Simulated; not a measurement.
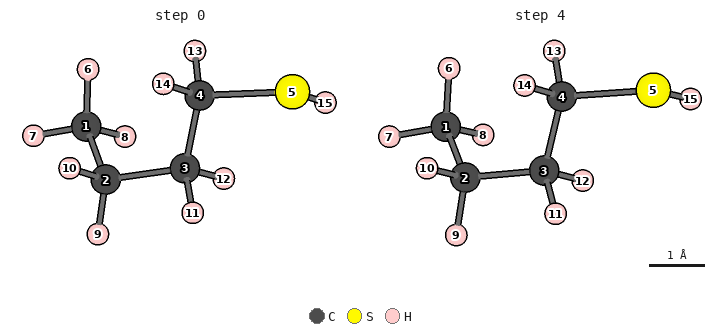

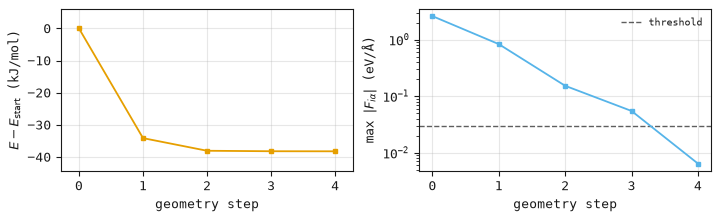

First and last geometry of a relaxation of C4H10S (coarse preliminary run), with the history of the run. The picture is a ball-and-stick view, seen from a free direction.

The start comes from a force field.

These are results of an electronic-structure code, RKS PBE-D4/def2-SVP, not measurements. (force threshold 0.03 eV/Å; at most 200 steps)

Did the run converge, and what did it change?

It converged. The energy falls by 38.2 kJ/mol in 4 geometry steps. Largest force component: 2.6 eV/Å at the start, 0.0064 eV/Å at the end. The largest move after the best rigid fit is that of H15, 0.12 Å. By element the largest moves are H 0.12 Å, S 0.08 Å, C 0.04 Å. Some distances before and after: S5–H15 1.287 → 1.363 Å, C1–H7 1.041 → 1.109 Å, C4–H14 1.055 → 1.111 Å, C2–H9 1.071 → 1.111 Å. Among the angles between lasting bonds that change: C2–C3–H11 104.2° → 109.9°, H9–C2–H10 110.6° → 105.5°, S5–C4–H14 108.3° → 104.0°. Cost: 4.2 s on 4 threads of Intel Xeon 6975P-C, on a shared host.
